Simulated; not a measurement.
The HOMO–LUMO gap down a group: F to Br

One atom is swapped for its congeners: CBrF3 (bromofluoroform) `FC(F)(F)Br`; CBrClF2 `FC(F)(Cl)Br`; CBr2F2 (dibromodifluoromethane) `FC(F)(Br)Br`. All are singlets with charge 0.

Shapes, held fixed at every level: PBE0-D4/def2-TZVP. Programs: an electronic-structure code. Values in eV.

```
               level  CBrF3  CBrClF2  CBr2F2
    SPW92/def2-TZVPP   5.79     5.09    4.57
   PBE-D4/def2-TZVPP   5.86     5.15    4.61
r2SCAN-D4/def2-TZVPP   6.42     5.63    5.06
 B3LYP-D4/def2-TZVPP   7.70     6.97    6.36
 BHLYP-D4/def2-TZVPP  10.62     9.84    9.11
  wB97X-V/def2-TZVPP  13.07    12.25   11.54
  wB97M-V/def2-TZVPP  12.80    11.99   11.28
```

At wB97M-V/def2-TZVPP the HOMO–LUMO gap falls at every step, from 12.80 to 11.28 eV. Every level shows the same order. Relativity is left out for Br unless named. Orbital gaps aren't excitation energies, and the LUMO depends on the basis.

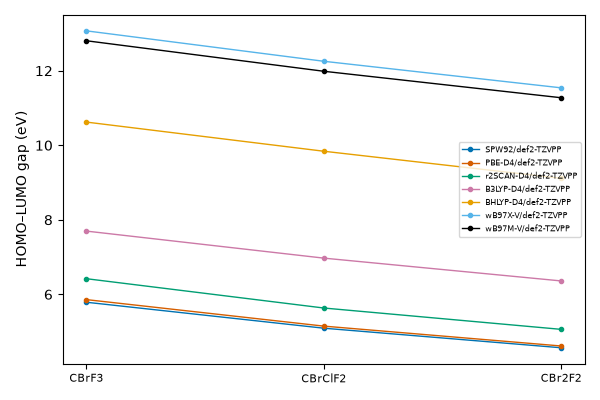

The trend along the series, level by level.

Run times: 21 timed runs behind this (inputs of 5 atoms) took 1 to 11 s of wall time each (median 2.8 s), on 2 to 4 threads of Arm Neoverse V2 or Intel Xeon at 2.6 GHz (where recorded). Some hosts were shared, and the program was a development build.
